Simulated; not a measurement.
C$_{2}$F$_{3}$N (charge −1): single-point calculation

The run: single-point calculation of C$_{2}$F$_{3}$N, charge −1, multiplicity 2. Method and program: MP2/def2-SVP, UHF.

The geometry is that of the parent species in another charge or spin state. The geometry comes from this level: PBE0-D4/def2-TZVP.

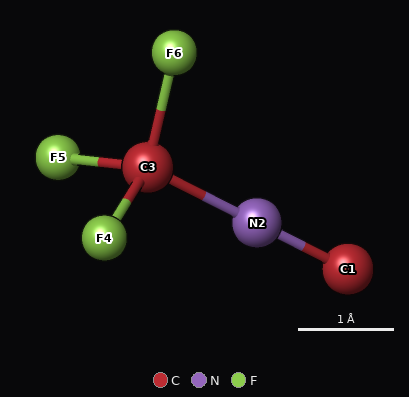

Figure 1. The structure as given in the input (ball-and-stick view, seen at a tilt; atoms are numbered from 1 in the order of the input).

**The input**
```yaml
crystal:
  periodic: [false, false, false]
  atoms:
    - {symbol: C, position_ang: [0.847870, -1.738560, 0.906050]}
    - {symbol: "N", position_ang: [0.383970, -0.786810, 0.410270]}
    - {symbol: C, position_ang: [-0.172600, 0.353950, -0.184440]}
    - {symbol: F, position_ang: [-1.291150, 0.037040, -0.816420]}
    - {symbol: F, position_ang: [0.677790, 0.873500, -1.054990]}
    - {symbol: F, position_ang: [-0.445880, 1.260880, 0.739530]}
basis:
  gaussian:
    orbitals: def2-SVP
    fitting:
      mean_field: def2-universal-jkfit
      correlation: cc-pVQZ-rifit.json
total_charge: -1
magnetization:
  spin_polarized: true
  initial_magnetization: 1
correlation:
  method: mp2
```

Run on 1 thread of Arm Neoverse V2, 24 GiB of memory available, shared host.

Launched with:
```bash
dft run in.yaml --threads 1 --pin off --max-ram 3480MiB --events-out events.jsonl --progress --plain --runs-dir runs
```

**Output**
```
Functional definition: HF
  name "HF"
  exchange = exact_x
  correlation = 0
458 factors; integrals over basis functions are off by at most 8.4e-2 eV
792 factors; integrals over basis functions are off by at most 8.1e-3 eV
mean field evaluation 1: about -11640.8408 eV, gradient 3.8e1 eV
mean field evaluation 2: about -11645.3692 eV, gradient 2.2e1 eV
mean field evaluation 4: about -11647.2849 eV, gradient 1.3e0 eV
mean field evaluation 8: about -11647.3028 eV, gradient 7.6e-3 eV
mean field evaluation 16: about -11647.3028 eV, gradient 7.0e-3 eV
mean field evaluation 32: about -11647.3029 eV, gradient 8.1e-3 eV
mean field evaluation 64: about -11647.3028 eV, gradient 2.6e-5 eV
mean field -11647.30287725 eV, -428.0304859135 hartree, gradient 2.7e-10 eV, S^2 0.758286; 4 other end points of the search recorded, 0 dependent functions left out
6 core orbitals not correlated: weight in the atoms' cores, before any rotation towards them, 1.000 or more for the frozen orbitals, at most 0.000 for the correlated occupied ones
reference -11647.30287725 eV, -428.0304859135 hartree; 18, 17 occupied and 60, 61 virtual orbitals, 792 factors
second order -25.23656352 eV of doubles, -0.00000000 eV of singles
Total energy: -11672.53944077 eV, -428.9579125168 hartree
```

**Key numbers**

- outcome: converged
- total energy: −428.957913 hartree
- SCF energy: −428.030486 hartree
- MP2 energy: −428.957913 hartree
- correlation energy: −0.927427 hartree
- basis functions: 84
- ⟨S²⟩: 0.758
- SCF solution under orbital rotations: stable
- wall time: 16 s
- peak memory: 0.18 GiB
